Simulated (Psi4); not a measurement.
**Run report: CF3, geometry relaxation (part 1 of 4)**

- system: CF3, multiplicity 2
- method: M06-2X/def2-SVP, UKS (Psi4 1.11)

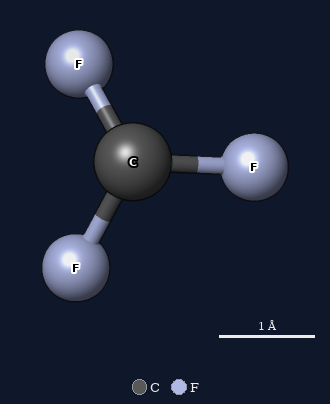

**Figure 1.** The starting structure (ball-and-stick view, seen on its broad side).

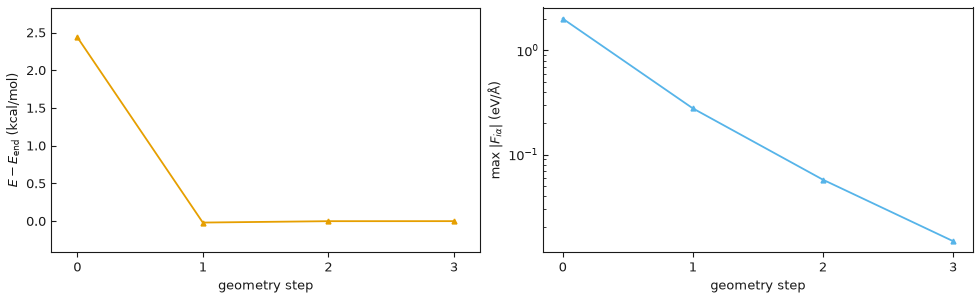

**Figure 2.** Progress of the relaxation, step by step (steps are counted from 0).

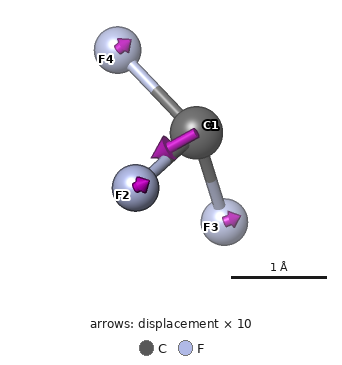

**Figure 3.** The starting structure with the displacements as pink arrows, magnified 10 times (ball-and-stick view, seen at a tilt). The two geometries are laid on each other by the best rigid fit. After 3 geometry steps the energy has fallen by 2.44 kcal/mol. The largest force component goes from 2 to 0.015 eV/Å. C1 moves most after the best rigid fit: 0.059 Å. Largest moves by element: C 0.059 Å, F 0.020 Å. Among the contacts that change: C1–F2 1.332 → 1.309 Å. Among the angles that change: F2–C1–F3 108.1° → 111.3°. (Atoms are counted from 1 in the order of the input.)

The input that produced these results follows, with the program's output.

Input file (input.inp)
```
memory 1600 MB

molecule m {
  0 2
  C      0.670770     1.314410     1.443280
  F      1.181570     0.656410     2.482260
  F     -0.326350     2.077920     1.886260
  F      1.617140     2.112640     0.952790
  symmetry c1
}

set {
  basis def2-SVP
  reference uks
  geom_maxiter 50
}

energy_value = optimize("m06-2x")
print_variables()
```

Command:
```bash
psi4 -i input.inp -o input.out -n 1
```

Log
```
Psi4 1.11 release

gradient() will perform analytic gradient computation.

   => Loading Basis Set <=

    Name: DEF2-SVP
    Role: ORBITAL
    Keyword: BASIS

         ---------------------------------------------------------
                                   SCF
                              UKS Reference
                        1 Threads,   1525 MiB Core
         ---------------------------------------------------------

  ==> Geometry <==

    Molecular point group: c1
    Full point group: C1

    Geometry (in Angstrom), charge = 0, multiplicity = 2:

       Center              X                  Y                   Z               Mass
    ------------   -----------------  -----------------  -----------------  -----------------
         C           -0.126678583047    -0.248852304409    -0.273009487521    12.000000000000
         F            0.384121416953    -0.906852304409     0.765970512479    18.998403162730
         F           -1.123798583047     0.514657695591     0.169970512479    18.998403162730
         F            0.819691416953     0.549377695591    -0.763499487521    18.998403162730

  Running in c1 symmetry.

  Rotational constants: A =      0.36344  B =      0.36343  C =      0.19083 [cm^-1]
  Rotational constants: A =  10895.78857  B =  10895.42622  C =   5721.05880 [MHz]
  Nuclear repulsion =  124.008836182969972

  Charge       = 0
  Multiplicity = 2
  Electrons    = 33
  Nalpha       = 17
  Nbeta        = 16

  ==> Algorithm <==

  SCF Algorithm Type is DF.
  DIIS enabled.
  MOM disabled.
  Fractional occupation disabled.
  Guess Type is SAD.
  Energy threshold   = 1.00e-08
  Density threshold  = 1.00e-08
  Integral threshold = 1.00e-12

  ==> Primary Basis <==

  Basis Set: DEF2-SVP
    Blend: DEF2-SVP
    Number of shells: 24
    Number of basis functions: 56
    Number of Cartesian functions: 60
    Spherical Harmonics?: true
    Max angular momentum: 2

  ==> DFT Potential <==

   => LibXC <=

    Version 7.1.2

   => Composite Functional: M06-2X <=

    Deriv               =              1
    GGA                 =           TRUE
    Meta                =           TRUE

    Exchange Hybrid     =           TRUE
    MP2 Hybrid          =          FALSE

   => Exchange Functionals <=

    1.0000   XC_HYB_MGGA_X_M06_2X

   => Exact (HF) Exchange <=

    0.5400               HF

   => Correlation Functionals <=

    1.0000   XC_MGGA_C_M06_2X

   => LibXC Density Thresholds  <==

    XC_MGGA_C_M06_2X:  1.00E-12
    XC_HYB_MGGA_X_M06_2X:  1.00E-15

   => Molecular Quadrature <=

    Radial Scheme          =       TREUTLER
    Pruning Scheme         =           NONE
    Nuclear Scheme         =       TREUTLER

    Blocking Scheme        =         OCTREE
    BS radius alpha        =              1
    Pruning alpha          =              1
    Radial Points          =             75
    Spherical Points       =            302
    Total Points           =          87156
    Total Blocks           =            707
    Max Points             =            256
    Max Functions          =             55
    Weights Tolerance      =       1.00E-15

   => Loading Basis Set <=

    Name: (DEF2-SVP AUX)
    Role: JKFIT
    Keyword: DF_BASIS_SCF

  ==> Integral Setup <==

  DFHelper Memory: AOs need 0.008 GiB; user supplied 0.805 GiB.
  SCF_SUBTYPE=INCORE selected. In-core MEM_DF algorithm will be used.
  Using in-core AOs.

  ==> MemDFJK: Density-Fitted J/K Matrices <==

    J tasked:                   Yes
    K tasked:                   Yes
    wK tasked:                   No
    Memory [MiB]:               824
    Algorithm:                 Core
    Schwarz Cutoff:           1E-12
    Mask sparsity (%):       0.1913
    Fitting Condition:        1E-10

   => Auxiliary Basis Set <=

  Basis Set: (DEF2-SVP AUX)
    Blend: DEF2-UNIVERSAL-JKFIT
    Number of shells: 100
    Number of basis functions: 306
    Number of Cartesian functions: 368
    Spherical Harmonics?: true
    Max angular momentum: 4

  Cached 100.0% of DFT collocation blocks in 0.312 [GiB].

  Minimum eigenvalue in the overlap matrix is 2.0560987522E-02.
  Reciprocal condition number of the overlap matrix is 5.7448463025E-03.
    Using symmetric orthogonalization.

  ==> Pre-Iterations <==

  SCF Guess: Superposition of Atomic Densities via on-the-fly atomic UHF (no occupation information).

   -------------------------
    Irrep   Nso     Nmo
   -------------------------
     A         56      56
   -------------------------
    Total      56      56
   -------------------------

  ==> Iterations <==

                           Total Energy        Delta E     RMS |[F,P]|

   @DF-UKS iter SAD:  -336.83257213288692   -3.36833e+02   0.00000e+00
   @DF-UKS iter   1:  -337.12315353832309   -2.90581e-01   7.48169e-03 ADIIS/DIIS
   @DF-UKS iter   2:  -337.11309299019740    1.00605e-02   8.39924e-03 ADIIS/DIIS
   @DF-UKS iter   3:  -337.18465192446934   -7.15589e-02   3.95340e-04 ADIIS/DIIS
   @DF-UKS iter   4:  -337.18498777633698   -3.35852e-04   1.23773e-04 ADIIS/DIIS
   @DF-UKS iter   5:  -337.18504772401292   -5.99477e-05   4.57949e-05 DIIS
   @DF-UKS iter   6:  -337.18505697980191   -9.25579e-06   1.74407e-05 DIIS
   @DF-UKS iter   7:  -337.18505830086508   -1.32106e-06   2.89006e-06 DIIS
   @DF-UKS iter   8:  -337.18505833319216   -3.23271e-08   6.53247e-07 DIIS
   @DF-UKS iter   9:  -337.18505833424013   -1.04797e-09   2.76699e-07 DIIS
   @DF-UKS iter  10:  -337.18505833432499   -8.48672e-11   1.33957e-07 DIIS
   @DF-UKS iter  11:  -337.18505833434853   -2.35332e-11   1.46923e-08 DIIS
   @DF-UKS iter  12:  -337.18505833434938   -8.52651e-13   2.75225e-09 DIIS
  Energy and wave function converged.

  ==> Post-Iterations <==

   Electrons on quadrature grid:
      Nalpha   =   17.0000003219 ; deviation = 3.219e-07
      Nbeta    =   16.0000003945 ; deviation = 3.945e-07
      Ntotal   =   33.0000007164 ; deviation = 7.164e-07

   @Spin Contamination Metric:   2.645961168E-03
   @S^2 Expected:                7.500000000E-01
   @S^2 Observed:                7.526459612E-01
   @S   Expected:                5.000000000E-01
   @S   Observed:                5.000000000E-01

    Orbital Energies [Eh]
    ---------------------

    Alpha Occupied:

       1A    -25.306330     2A    -25.306248     3A    -25.306210
       4A    -10.824977     5A     -1.467042     6A     -1.370162
       7A     -1.370123     8A     -0.815081     9A     -0.708905
      10A     -0.708879    11A     -0.685076    12A     -0.590467
      13A     -0.590434    14A     -0.549358    15A     -0.549321
      16A     -0.527592    17A     -0.368073

    Alpha Virtual:

      18A      0.202005    19A      0.202061    20A      0.258477
      21A      0.368823    22A      0.460898    23A      0.491072
      24A      0.491083    25A      1.117925    26A      1.118020
      27A      1.156921    28A      1.171318    29A      1.171339
      30A      1.303455    31A      1.389048    32A      1.427284
      33A      1.427355    34A      1.607997    35A      1.608064
      36A      1.701208    37A      1.733507    38A      1.733644
      39A      1.907647    40A      2.058066    41A      2.058083
      42A      3.064765    43A      3.092143    44A      3.092243
      45A      3.094023    46A      3.105077    47A      3.108978
      48A      3.109132    49A      3.197623    50A      3.197883
      51A      3.423405    52A      3.570994    53A      3.571176
      54A      3.718809    55A      3.884412    56A      3.884430

    Beta Occupied:

       1A    -25.303051     2A    -25.302968     3A    -25.302928
       4A    -10.810811     5A     -1.455398     6A     -1.360765
       7A     -1.360717     8A     -0.794110     9A     -0.696433
      10A     -0.696401    11A     -0.638013    12A     -0.575538
      13A     -0.575509    14A     -0.539536    15A     -0.539479
      16A     -0.524956

    Beta Virtual:

      17A     -0.063660    18A      0.224667    19A      0.224675
      20A      0.266266    21A      0.371575    22A      0.462880
      23A      0.487144    24A      0.487156    25A      1.124382
      26A      1.124493    27A      1.163349    28A      1.179056
      29A      1.179084    30A      1.310649    31A      1.390177
      32A      1.429772    33A      1.429825    34A      1.632427
      35A      1.632461    36A      1.728079    37A      1.728095
      38A      1.765627    39A      1.911823    40A      2.085056
      41A      2.085138    42A      3.067327    43A      3.095402
      44A      3.095486    45A      3.099393    46A      3.107501
      47A      3.112758    48A      3.112872    49A      3.206320
      50A      3.206443    51A      3.429708    52A      3.579328
      53A      3.579414    54A      3.724944    55A      3.892234
      56A      3.892293

    Final Occupation by Irrep:
              A
    DOCC [    16 ]
    SOCC [     1 ]
    NA   [    17 ]
    NB   [    16 ]

  @DF-UKS Final Energy:  -337.18505833434938

   => Energetics <=

    Nuclear Repulsion Energy =            124.0088361829699721
    One-Electron Energy =                -714.3374556307160219
    Two-Electron Energy =                 270.7265256009838481
    DFT Exchange-Correlation Energy =     -17.5829644875871587
    Empirical Dispersion Energy =           0.0000000000000000
    VV10 Nonlocal Energy =                  0.0000000000000000
    Total Energy =                       -337.1850583343493781

  UHF NO Occupations:
  HONO-2 :   15  A 1.9997531
  HONO-1 :   16  A 1.9993498
  HONO-0 :   17  A 1.0000000
  LUNO+0 :   18  A 0.0006502
  LUNO+1 :   19  A 0.0002469
  LUNO+2 :   20  A 0.0002463
  LUNO+3 :   21  A 0.0000631

Computation Completed

Properties will be evaluated at   0.000000,   0.000000,   0.000000 [a0]

Properties computed using the SCF density matrix

 Multipole Moments:

 ------------------------------------------------------------------------------------
     Multipole            Electronic (a.u.)      Nuclear  (a.u.)        Total (a.u.)
 ------------------------------------------------------------------------------------

 L = 1.  Multiply by 2.5417464519 to convert [e a0] to [Debye]
 Dipole X            :         -0.0129570           -0.0754818           -0.0884388
 Dipole Y            :         -0.0254258           -0.1482793           -0.1737051
 Dipole Z            :         -0.0278945           -0.1626735           -0.1905680
 Magnitude           :                                                    0.2726006

 ------------------------------------------------------------------------------------

	total time  =          4 seconds =       0.07 minutes

         ------------------------------------------------------------
                                   SCF GRAD
         ------------------------------------------------------------

  ==> Geometry <==

    Molecular point group: c1
    Full point group: C1

    Geometry (in Angstrom), charge = 0, multiplicity = 2:

       Center              X                  Y                   Z               Mass
    ------------   -----------------  -----------------  -----------------  -----------------
         C           -0.126678583047    -0.248852304409    -0.273009487521    12.000000000000
         F            0.384121416953    -0.906852304409     0.765970512479    18.998403162730
         F           -1.123798583047     0.514657695591     0.169970512479    18.998403162730
         F            0.819691416953     0.549377695591    -0.763499487521    18.998403162730

  Nuclear repulsion =  124.008836182969972

  ==> Basis Set <==

  Basis Set: DEF2-SVP
    Blend: DEF2-SVP
    Number of shells: 24
    Number of basis functions: 56
    Number of Cartesian functions: 60
    Spherical Harmonics?: true
    Max angular momentum: 2

  ==> DFJKGrad: Density-Fitted SCF Gradients <==

    Gradient:                    1
    J tasked:                  Yes
    K tasked:                  Yes
    wK tasked:                  No
    Integrals threads:           1
    Memory [MiB]:             1144
    Schwarz Cutoff:          1E-12
    Fitting Condition:       1E-10

   => Auxiliary Basis Set <=

  Basis Set: (DEF2-SVP AUX)
    Blend: DEF2-UNIVERSAL-JKFIT
    Number of shells: 100
    Number of basis functions: 306
    Number of Cartesian functions: 368
    Spherical Harmonics?: true
    Max angular momentum: 4

   => Molecular Quadrature <=

    Radial Scheme          =       TREUTLER
    Pruning Scheme         =           NONE
    Nuclear Scheme         =       TREUTLER

    Blocking Scheme        =         OCTREE
    BS radius alpha        =              1
    Pruning alpha          =              1
    Radial Points          =             75
    Spherical Points       =            302
    Total Points           =          87156
    Total Blocks           =            707
    Max Points             =            256
    Max Functions          =             55
    Weights Tolerance      =       1.00E-15

  -Total Gradient:
     Atom            X                  Y                   Z
    ------   -----------------  -----------------  -----------------
       1       -0.018312485813    -0.035831915449    -0.039315735189
       2        0.010039900783     0.001735186659     0.020200901353
       3       -0.005747331750     0.016648139057     0.014090335144
       4        0.014438088854     0.016662835894     0.004294018776

	total time  =          1 seconds =       0.02 minutes

    			-----------------------------------------

    			 OPTKING 3.0: for geometry optimizations

    			        with contributions from

    			-----------------------------------------

	                            ===> Fragment 1 <==

	 Z (Atomic Numbers)          Masses                          Geom
	       6.000000            12.000000         -0.23938783 -0.47026270 -0.51591316
	       9.000000            18.998403          0.72588428 -1.71370249  1.44747449
	       9.000000            18.998403         -2.12367154  0.97256209  0.32119772
	       9.000000            18.998403          1.54899229  1.03817338 -1.44280493

	 - Coordinate -           - BOHR/RAD -       - ANG/DEG -
	 R(1,2)           =         2.516502           1.331676
	 R(1,3)           =         2.516550           1.331701
	 R(1,4)           =         2.516508           1.331679
	 B(2,1,3)         =         1.887009         108.117660
	 B(2,1,4)         =         1.886995         108.116877
	 B(3,1,4)         =         1.887005         108.117416
	 O(2,1,3,4)       =        -1.012444         -58.008793
	 O(3,1,2,4)       =         1.012440          58.008511
	 O(4,1,2,3)       =        -1.012447         -58.008921

	        --- Internal Coordinate Step in ANG or DEG, aJ/ANG or AJ/DEG ---
	-------------------------------------------------------------------------------
	           Coordinate      Previous         Force          Change          New
	           ----------      --------        ------          ------        ------
	               R(1,2)       1.33168       -0.15456       -0.01660       1.31508
	               R(1,3)       1.33170       -0.15438       -0.01658       1.31512
	               R(1,4)       1.33168       -0.15400       -0.01654       1.31514
	             B(2,1,3)     108.11766        0.00035        2.94990     111.06756
	             B(2,1,4)     108.11688        0.00038        3.05146     111.16833
	             B(3,1,4)     108.11742        0.00036        2.97638     111.09380
	           O(2,1,3,4)     -58.00879        0.00085        7.56655     -50.44224
	           O(3,1,2,4)      58.00851       -0.00084       -7.53137      50.47714
	           O(4,1,2,3)     -58.00892        0.00086        7.57892     -50.43000
	-------------------------------------------------------------------------------

	                                 ==> Convergence Check <==

	Measures of convergence in internal coordinates in au.

	Criteria marked as inactive (o), active & met (*), and active & unmet ( ).

	----------------------------------------------------------------------------------------------~
	   Step    Total Energy     Delta E     Max Force     RMS Force      Max Disp      RMS Disp   ~
	----------------------------------------------------------------------------------------------~
	  Convergence Criteria     1.00e-06 *    3.00e-04 *             o    1.20e-03 *             o~
	----------------------------------------------------------------------------------------------~
	     1    -337.18505833   -3.37e+02      1.88e-02      1.29e-02 o    1.32e-01      8.39e-02 o  ~
	----------------------------------------------------------------------------------------------

Next Geometry in Ang
	Fragment 1 (Ang)
```

Cost: the Psi4 run behind this (4 atoms in its input) took 17 s (wall time) on one thread of Intel Xeon 6975P-C (Granite Rapids). The host was shared, so the time is rough.
